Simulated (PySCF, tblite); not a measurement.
# C₇H₁₃BSSi: geometry, infrared bands and NMR shifts

Wanted: the infrared bands and NMR shifts of C₇H₁₃BSSi (`C[S@+]([SiH3])[BH2-]c1ccccc1`), by calculation.

The runs use tblite 0.8.0 and PySCF 2.14.0, with density-fitted response routines of our own; the level of theory stands in each step. All values are computed, except where a source is named. Atoms are numbered from 0 throughout.

**1. The molecule as given**

23 atoms, charge 0, multiplicity 1; geometry from: force field or distance geometry start.

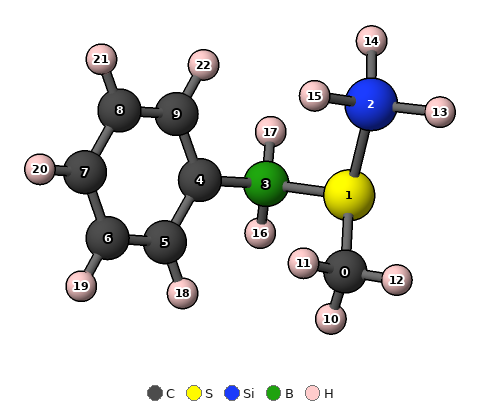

The starting geometry (carbon dark grey, sulfur yellow, silicon blue, boron green, hydrogen pink), atoms numbered; sticks join atoms by distance.

**2. Geometry optimisation with GFN2-xTB**

What the job is given:

```
{"job": {"kind": "relax", "xc": "GFN2-xTB", "basis": "xTB"}, "charge": 0, "multiplicity": 1}
C      1.608500    -1.950200     0.812500
S      2.095400    -0.694300    -0.360100
Si     2.629900     1.067500     0.678800
B      0.760500    -0.360900    -1.608900
C     -0.588300     0.035700    -0.867700
C     -1.499000    -0.953400    -0.465600
C     -2.666000    -0.592300     0.205900
C     -2.932300     0.753500     0.483100
C     -2.031900     1.735100     0.078400
C     -0.867200     1.384700    -0.591500
H      1.275700    -2.859100     0.264600
H      0.754400    -1.572300     1.431100
H      2.449200    -2.197000     1.484900
H      3.764200     0.802400     1.562600
H      2.979300     2.119300    -0.297100
H      1.468900     1.526100     1.484900
H      0.593900    -1.345700    -2.253700
H      1.114100     0.500900    -2.328800
H     -1.294400    -1.996700    -0.650400
H     -3.358400    -1.359600     0.531300
H     -3.849300     1.029800     1.005200
H     -2.247300     2.781300     0.291500
H     -0.164900     2.172300    -0.881000
```

Command:

```bash
OMP_NUM_THREADS=1 python probes_run.py task.json out
```

One launch serves the whole session: the jobs run in the order shown.

The log of the run:

```text
step      E/eV     max force
  0    -756.73759    2.053
  1    -756.94887    1.387
  2    -757.07420    0.605
  3    -757.10562    0.498
  4    -757.13075    0.293
  5    -757.13900    0.253
  6    -757.14653    0.278
  7    -757.15263    0.228
  8    -757.15863    0.185
  9    -757.16415    0.179
 10    -757.16883    0.158
 11    -757.17261    0.147
 12    -757.17578    0.161
 13    -757.17833    0.133
 14    -757.18041    0.117
 15    -757.18246    0.113
 16    -757.18502    0.144
 17    -757.18816    0.143
 18    -757.19128    0.111
 19    -757.19375    0.105
 20    -757.19575    0.105
 21    -757.19771    0.124
 22    -757.19952    0.088
 23    -757.20097    0.079
 24    -757.20225    0.072
 25    -757.20374    0.097
 26    -757.20563    0.107
 27    -757.20763    0.105
 28    -757.20907    0.083
 29    -757.20984    0.056
 30    -757.21037    0.049
 31    -757.21099    0.060
 32    -757.21179    0.094
 33    -757.21267    0.096
 34    -757.21342    0.085
 35    -757.21407    0.074
 36    -757.21480    0.069
 37    -757.21589    0.125
 38    -757.21736    0.146
 39    -757.21890    0.113
 40    -757.22017    0.100
 41    -757.22121    0.066
 42    -757.22221    0.078
 43    -757.22331    0.075
 44    -757.22451    0.077
 45    -757.22590    0.105
 46    -757.22762    0.143
 47    -757.22957    0.138
 48    -757.23126    0.081
 49    -757.23242    0.074
 50    -757.23321    0.071
 51    -757.23384    0.077
 52    -757.23443    0.055
 53    -757.23496    0.059
 54    -757.23549    0.073
 55    -757.23606    0.087
 56    -757.23672    0.065
 57    -757.23715    0.060
 58    -757.23746    0.039
 59    -757.23773    0.049
 60    -757.23794    0.042
 61    -757.23812    0.033
 62    -757.23829    0.038
 63    -757.23849    0.033
 64    -757.23864    0.033
 65    -757.23872    0.016
 66    -757.23876    0.014
 67    -757.23880    0.015
 68    -757.23885    0.025
 69    -757.23891    0.025
 70    -757.23897    0.017
 71    -757.23901    0.015
 72    -757.23906    0.019
 73    -757.23910    0.016
 74    -757.23914    0.016
 75    -757.23919    0.017
 76    -757.23928    0.030
 77    -757.23940    0.043
 78    -757.23957    0.046
 79    -757.23972    0.034
 80    -757.23986    0.030
 81    -757.23998    0.040
 82    -757.24011    0.037
 83    -757.24022    0.028
 84    -757.24030    0.020
 85    -757.24036    0.021
 86    -757.24041    0.024
 87    -757.24044    0.018
 88    -757.24047    0.015
 89    -757.24050    0.020
 90    -757.24054    0.023
 91    -757.24059    0.020
 92    -757.24063    0.013
 93    -757.24066    0.013
 94    -757.24068    0.014
 95    -757.24073    0.023
 96    -757.24079    0.027
 97    -757.24085    0.022
 98    -757.24090    0.016
 99    -757.24095    0.016
100    -757.24100    0.021
101    -757.24106    0.021
102    -757.24110    0.011
103    -757.24111    0.008
```

The steps of the relaxation: (not every step is listed)

```
step  energy from step 0 (eV)  largest force (eV/Å)
   0                   0.0000                2.0529
   1                  -0.2113                1.3874
   2                  -0.3366                0.6046
   3                  -0.3680                0.4983
   4                  -0.3932                0.2932
   5                  -0.4014                0.2527
   6                  -0.4089                0.2784
   7                  -0.4150                0.2280
   8                  -0.4210                0.1848
  17                  -0.4506                0.1429
  26                  -0.4680                0.1074
  35                  -0.4765                0.0743
  44                  -0.4869                0.0767
  53                  -0.4974                0.0586
  62                  -0.5007                0.0376
  71                  -0.5014                0.0153
  80                  -0.5023                0.0299
  89                  -0.5029                0.0201
  98                  -0.5033                0.0164
  99                  -0.5034                0.0162
 100                  -0.5034                0.0213
 101                  -0.5035                0.0214
 102                  -0.5035                0.0112
 103                  -0.5035                0.0082
```

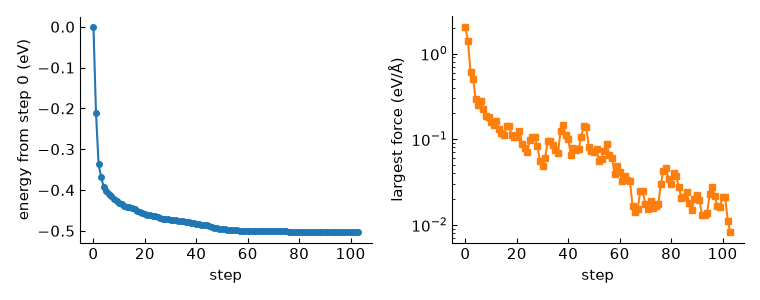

Energy and largest force along the relaxation.

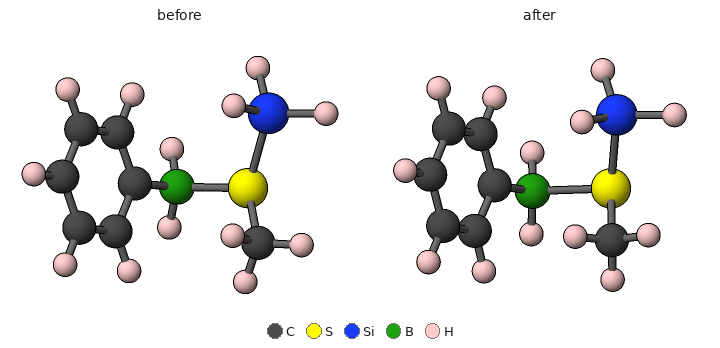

Before and after, at one scale.

Close pairs (by a distance rule), those that changed most:

```
   bond  before (Å)  after (Å)  change (Å)
  S1–B3       1.858      2.036      +0.178
 S1–Si2       2.114      2.195      +0.081
  C0–S1       1.786      1.820      +0.034
 C0–H11       1.120      1.087      -0.033
Si2–H15       1.486      1.455      -0.031
 C0–H10       1.112      1.085      -0.027
Si2–H14       1.477      1.451      -0.026
 C0–H12       1.104      1.085      -0.019
```

The next job starts from the end point, and lists it.

**3. Vibrational analysis with GFN2-xTB**

What the job is given:

```
{"job": {"kind": "ir", "xc": "GFN2-xTB", "basis": "xTB"}, "charge": 0, "multiplicity": 1}
C      1.517979    -1.845029     0.771488
S      2.248575    -0.717933    -0.457013
Si     2.333707     1.113775     0.749661
B      0.743556    -0.444187    -1.800997
C     -0.528502    -0.004180    -0.945084
C     -1.464686    -0.931344    -0.484747
C     -2.548161    -0.553678     0.290041
C     -2.731826     0.776798     0.625109
C     -1.826661     1.721736     0.172279
C     -0.745869     1.330281    -0.597999
H      1.493795    -2.832810     0.322457
H      0.507553    -1.520726     1.006577
H      2.140990    -1.856044     1.659921
H      3.481633     0.852570     1.616688
H      2.590132     2.169973    -0.211716
H      1.106146     1.221486     1.523925
H      0.672872    -1.511904    -2.309614
H      1.203525     0.405138    -2.490207
H     -1.346319    -1.973548    -0.752101
H     -3.253390    -1.298766     0.633052
H     -3.578405     1.075885     1.227027
H     -1.966942     2.765726     0.418510
H     -0.054456     2.083764    -0.957177
```

The log of the run:

```text
mode    cm-1     km/mol
  1      31.4      0.45
  2      69.9      2.25
  3      76.0      1.11
  4     116.0      2.34
  5     143.3      0.08
  6     176.5      0.55
  7     185.8      2.71
  8     189.0      2.82
  9     231.5      1.63
 10     289.7      2.03
 11     360.4     15.37
 12     368.2      4.35
 13     452.0     36.64
 14     476.8     13.95
 15     518.5      4.96
 16     534.3     32.99
 17     554.7     38.49
 18     591.5      0.07
 19     675.2      3.77
 20     710.3    129.41
 21     721.0     33.13
 22     738.4     21.06
 23     753.8    330.98
 24     765.4     52.15
 25     769.3     49.64
 26     779.1    104.08
 27     882.1      0.15
 28     899.4      4.27
 29     902.1      0.57
 30     930.3      0.07
 31     935.9      0.19
 32     951.2     18.53
 33     956.9      7.12
 34     975.6     24.16
 35    1003.8    212.36
 36    1087.5      0.20
 37    1121.5      0.11
 38    1165.8      7.88
 39    1182.8      0.01
 40    1206.4      1.53
 41    1232.0     70.01
 42    1287.9      0.69
 43    1309.2      1.02
 44    1315.5      1.95
 45    1422.2      0.36
 46    1437.8      3.06
 47    1454.5     10.16
 48    1471.2      2.32
 49    1574.9      0.32
 50    1596.6      0.54
 51    2287.5    219.35
 52    2339.5    132.51
 53    2381.4    168.70
 54    2497.0    165.23
 55    2514.0    152.81
 56    3014.8      2.66
 57    3029.8     55.09
 58    3045.1      4.91
 59    3050.0     18.12
 60    3056.3     15.15
 61    3057.1      7.21
 62    3062.2    129.42
 63    3076.3     85.70
```

Which atoms move in the most intense modes:

```
cm⁻¹  km/mol                         atoms
 754   331.0  H13 37 %, H14 34 %, H15 13 %
1004   212.4   H16 37 %, H17 34 %, B3 14 %
2288   219.3                      H13 96 %
2340   132.5                      H15 94 %
2381   168.7                      H14 94 %
2497   165.2                      H17 92 %
2514   152.8                      H16 93 %
3062   129.4  H19 38 %, H18 29 %, H21 17 %
```

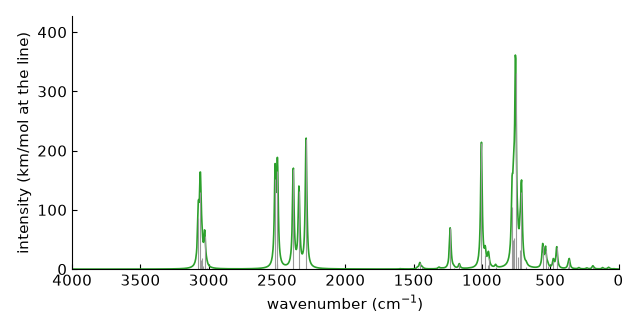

The infrared spectrum from these modes, unscaled. Lines are broadened to a width of 14 cm⁻¹ (Lorentzian).

**4. NMR shieldings: PBE0/pcSseg-1**

Same as in step 3 but for these lines:

```diff
@@ -1,2 +1,2 @@
-{"job": {"kind": "ir", "xc": "GFN2-xTB", "basis": "xTB"}, "charge": 0, "multiplicity": 1}
+{"job": {"kind": "nmr", "xc": "PBE0", "basis": "pcSseg-1"}, "charge": 0, "multiplicity": 1}
 C      1.517979    -1.845029     0.771488
```

With the program's defaults for keys left out, this is: GIAO PBE0/pcSseg-1 NMR shielding, non-relativistic, gas phase.

The log of the run:

```text
coarse grid: 20000 points
cycle   1  E = -986.2722163391  dE =  1.281e+00  |g| = 4.724e-01  |ddm| = 4.490e+00
cycle   2  E = -986.2595950322  dE =  1.262e-02  |g| = 5.277e-01  |ddm| = 1.430e+00
cycle   3  E = -986.3421226018  dE = -8.253e-02  |g| = 1.061e-01  |ddm| = 7.995e-01
cycle   4  E = -986.3445772618  dE = -2.455e-03  |g| = 4.730e-02  |ddm| = 1.496e-01
cycle   5  E = -986.3451684120  dE = -5.912e-04  |g| = 1.100e-02  |ddm| = 5.773e-02
cycle   6  E = -986.3452013545  dE = -3.294e-05  |g| = 2.850e-03  |ddm| = 1.521e-02
cycle   7  E = -986.3452033192  dE = -1.965e-06  |g| = 5.533e-04  |ddm| = 3.120e-03
final grid: 183176 points
cycle   8  E = -986.4055046635  dE = -6.147e-05  |g| = 9.571e-03  |ddm| = 6.169e-02
cycle   9  E = -986.4054961179  dE =  8.546e-06  |g| = 1.120e-02  |ddm| = 2.325e-02
cycle  10  E = -986.4055292751  dE = -3.316e-05  |g| = 9.648e-04  |ddm| = 1.277e-02
cycle  11  E = -986.4055295036  dE = -2.285e-07  |g| = 3.920e-04  |ddm| = 1.423e-03
cycle  12  E = -986.4055295406  dE = -3.702e-08  |g| = 1.254e-04  |ddm| = 4.628e-04
cycle  13  E = -986.4055295450  dE = -4.340e-09  |g| = 4.284e-05  |ddm| = 2.071e-04
cycle  14  E = -986.4055295455  dE = -5.152e-10  |g| = 6.786e-06  |ddm| = 5.632e-05
converged SCF energy = -986.4055295455

GIAO shielding tensors (ppm)
atom      isotropic    diamagn.    paramagn.     s11        s22        s33       span
  0 C      167.841     254.598     -86.757    156.159    159.220    188.143     31.984
  1 S      631.377    1059.769    -428.392    545.327    622.593    726.211    180.884
  2 Si     394.754     880.651    -485.897    354.744    384.191    445.326     90.582
  3 B      114.224     191.223     -76.999    106.880    113.477    122.315     15.435
  4 C       36.447     257.273    -220.826    -59.579    -30.032    198.952    258.531
  5 C       42.899     253.261    -210.362    -71.679     37.258    163.118    234.797
  6 C       54.263     253.719    -199.456    -57.720     44.539    175.971    233.692
  7 C       54.897     254.386    -199.489    -55.565     41.408    178.850    234.415
  8 C       54.437     253.655    -199.218    -57.314     44.218    176.408    233.721
  9 C       44.093     254.600    -210.507    -68.287     36.925    163.640    231.928
 10 H       29.808      30.825      -1.017     25.000     25.790     38.635     13.635
 11 H       30.000      33.637      -3.637     22.665     30.379     36.954     14.289
 12 H       30.346      30.684      -0.338     24.480     27.733     38.824     14.344
 13 H       27.581      29.308      -1.727     23.053     25.432     34.259     11.206
 14 H       27.274      30.218      -2.944     23.912     24.810     33.101      9.189
 15 H       28.155      31.079      -2.924     22.948     29.985     31.533      8.585
 16 H       28.592      31.277      -2.685     25.075     27.884     32.818      7.743
 17 H       28.502      31.380      -2.878     25.524     27.538     32.443      6.919
 18 H       23.979      33.849      -9.870     20.486     22.427     29.024      8.538
 19 H       24.113      30.449      -6.336     20.654     24.547     27.136      6.482
 20 H       24.223      29.664      -5.441     20.882     25.081     26.706      5.824
 21 H       24.150      30.810      -6.660     20.726     24.353     27.370      6.645
 22 H       24.030      34.341     -10.312     21.069     21.940     29.079      8.010
```

Wall time 83 s (1 thread of Arm Neoverse V1, shared host); peak memory 1.2 GiB.

Shifts follow as δ = σ(reference) − σ, with reference shieldings (ppm) from runs at the same level and on the same kind of geometry: ¹H TMS 31.72, ¹³C TMS 186.9, ²⁹Si TMS 349.2, ¹¹B BF3·OEt2 100.1, ³³S CS2 504. The references are single molecules in the gas phase. Atoms listed in one row are averaged.

```
        atoms                              environment  σ (ppm)  δ (ppm)  δ scaled to CDCl3
           C4              substituted aromatic carbon     36.4    150.5              145.0
       C5, C9                              aromatic CH     43.5    143.4              138.1
       C6, C8                              aromatic CH     54.4    132.6              127.5
           C7                              aromatic CH     54.9    132.0              126.9
           C0                methyl carbon bonded to S    167.8     19.1               12.3
     H18, H22               hydrogen on an aromatic CH    24.00     7.71               7.38
     H19, H21               hydrogen on an aromatic CH    24.13     7.59               7.26
          H20               hydrogen on an aromatic CH    24.22     7.49               7.17
H13, H14, H15        hydrogen on a silicon bonded to S    27.67     4.05                  –
          H17       hydrogen on a boron bonded to C, S    28.50     3.22                  –
          H16       hydrogen on a boron bonded to C, S    28.59     3.12                  –
H10, H11, H12  hydrogen on a methyl carbon bonded to S    30.05     1.67               1.68
           S1                sulfur bonded to C, B, Si      631     -128                  –
          Si2                 silicon bonded to S, 3 H    394.8    -45.6                  –
           B3                boron bonded to C, S, 2 H    114.2    -14.2                  –
```

The scaled column applies a straight-line fit of computed shieldings to shifts measured in CDCl3, with any fitted terms for Cl, Br or S neighbours (root-mean-square error 0.16 ppm for H, 1.9 ppm for C).

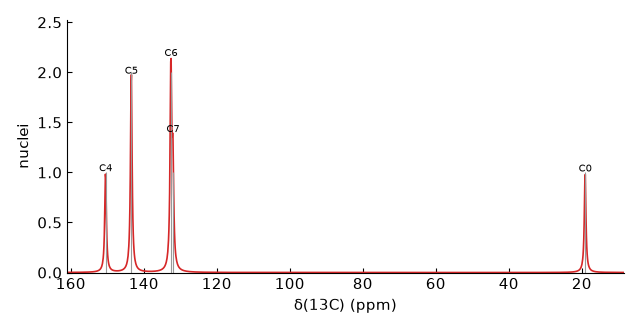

¹³C lines at the computed shifts, without couplings. Lines are broadened to a width of 0.53 ppm (Lorentzian).

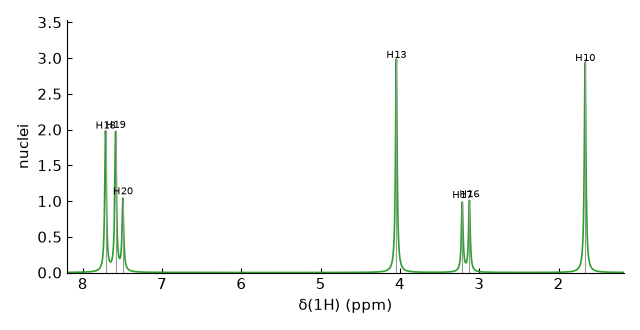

¹H lines at the computed shifts, without couplings. Lines are broadened to a width of 0.02 ppm (Lorentzian).

Charges from the same density, by scheme (e):

```
 atoms  Mulliken    IAO  Hirshfeld  ESP fit
    C0     -0.38  -0.50      -0.10    -0.57
    S1     -0.20   0.22       0.14    -0.01
   Si2      0.43   0.54       0.34     0.33
    B3     -0.06  -0.34      -0.06    -0.19
    C4     -0.27  -0.10      -0.07     0.10
C5, C9     -0.12  -0.15      -0.05    -0.15
C6, C8     -0.05  -0.16      -0.06    -0.17
    C7     -0.10  -0.16      -0.06    -0.13
```

IAO charges:

C0 -0.50; S1 0.22; Si2 0.54; B3 -0.34; C4 -0.10; C5 -0.15; C6 -0.16; C7 -0.16; C8 -0.16; C9 -0.15; H10 0.18; H11 0.17; H12 0.16; H13 -0.10; H14 -0.08; H15 -0.08; H16 0.00; H17 0.00; H18 0.14; H19 0.15; H20 0.15; H21 0.15; H22 0.13

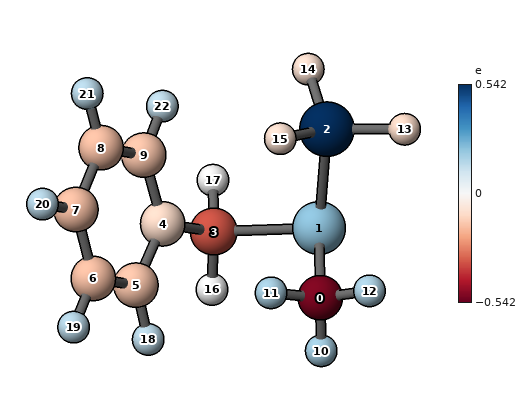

IAO charges, as colours on the atoms.

Mayer bond orders: C0–S1 0.98, S1–Si2 0.81, S1–B3 0.54, B3–C4 0.88, C4–C5 1.41, C5–C6 1.44, C6–C7 1.43, C7–C8 1.42, C8–C9 1.44, C9–C4 1.40.

Ring of atoms C4, C5, C6, C7, C8, C9: NICS(0) -7.7, NICS(1) -11.1, NICS(1)zz -29.2 ppm (means of both faces).

**5. Results**

```
                                                               quantity                                         value
                              strongest single infrared mode (GFN2-xTB)                          754 cm⁻¹, 331 km/mol
                                           zero-point energy (GFN2-xTB)                                108.6 kcal/mol
¹³C shifts against TMS (PBE0/pcSseg-1, means over atoms taken as alike)          150.5, 143.4, 132.6, 132.0, 19.1 ppm
 ¹H shifts against TMS (PBE0/pcSseg-1, means over atoms taken as alike)  7.71, 7.59, 7.49, 4.05, 3.22, 3.12, 1.67 ppm
                                 ³³S shifts against CS2 (PBE0/pcSseg-1)                                      -128 ppm
                                ²⁹Si shifts against TMS (PBE0/pcSseg-1)                                     -45.6 ppm
                            ¹¹B shifts against BF3·OEt2 (PBE0/pcSseg-1)                                     -14.2 ppm
```

In words: Relaxing lowered the energy by 0.504 eV in 103 steps; the close pair that moved most is S1–B3, from 1.858 to 2.036 Å. All 63 modes are real, so the xTB geometry is a minimum. The strongest single mode, at 754 cm⁻¹, moves mainly H13 and H14. GFN2-xTB is a fitted tight-binding method: band positions and strengths are rough. Its intensities can rank the bands wrongly. At PBE0/pcSseg-1: Shielding is most anisotropic at C4 (span 259 ppm, paramagnetic term -221 ppm). NICS(1)zz of -29 ppm above the planar ring from C4 marks a diatropic (aromatic) ring current.
